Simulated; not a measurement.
# Cr3I: the cost of one run

Computed with an electronic-structure code (DFT PBE, scalar-relativistic, plane waves, PAW, unless a step's input says otherwise).

### Step 1. The system as given

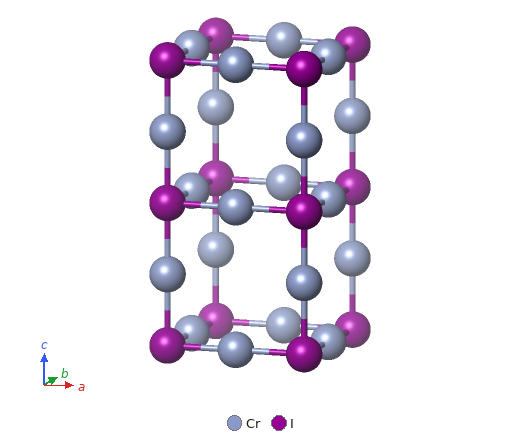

Start, viewed slightly off an axis; chromium light blue, iodine purple. 1×1×2 cells are drawn. Atoms on the faces are drawn again on the opposite ones.

Coordinates:

```cif
data_structure
_symmetry_space_group_name_H-M 'Pm-3m'
_symmetry_Int_Tables_number 221
_cell_length_a 4.6122
_cell_length_b 4.6122
_cell_length_c 4.6122
_cell_angle_alpha 90.000
_cell_angle_beta 90.000
_cell_angle_gamma 90.000
_cell_volume 98.11
loop_
_atom_site_label
_atom_site_type_symbol
_atom_site_symmetry_multiplicity
_atom_site_Wyckoff_symbol
_atom_site_fract_x
_atom_site_fract_y
_atom_site_fract_z
_atom_site_occupancy
Cr1 Cr 3 d 0.50000 0.00000 0.00000 1
I1 I 1 a 0.00000 0.00000 0.00000 1
```

This is candidate A: anti-ReO3 type (Pm-3m, No. 221).

(A quick probe on a coarse mesh, which set the mesh and smearing, is not shown.)

### Step 3. A loose first relaxation (candidate A)

input.yaml

```yaml
crystal:
  lattice:
    - [4.6122307632, 0.0, 0.0]
    - [0.0, 4.6122307632, 0.0]
    - [0.0, 0.0, 4.6122307632]
  atoms:
    - { symbol: Cr, position: [0.5, 0.0, 0.0], spin: 2.91 }
    - { symbol: Cr, position: [0.0, 0.5, 0.0], spin: 2.91 }
    - { symbol: Cr, position: [0.0, 0.0, 0.5], spin: 2.91 }
    - { symbol: I, position: [0.0, 0.0, 0.0] }
basis:
  ecutwfc: 420
kpoints:
  mp_grid: { grid: [4, 4, 4] }
hamiltonian:
  xc: pbe
scf:
  occupations: { method: gaussian, width: 0.1 }
  lower_state_search: "off"
output:
  forces: true
  stress: true
  eigenvalues: true
  populations: true
magnetization:
  spin_polarized: true
relax:
  adjacent_minimum: "off"
  f_tol: 0.04
  max_steps: 70
  cell: { stress_tol: 0.4 }
```

On the command line:

```bash
$ dft run input.yaml --threads 1 --pin off --max-ram 2560MiB --backend cpu --events-out ev --progress --plain --runs-dir out
```

What time and memory should one allow on 1 thread of Arm Neoverse V2, shared host?

About 72 s, with a peak of 0.48 GiB.
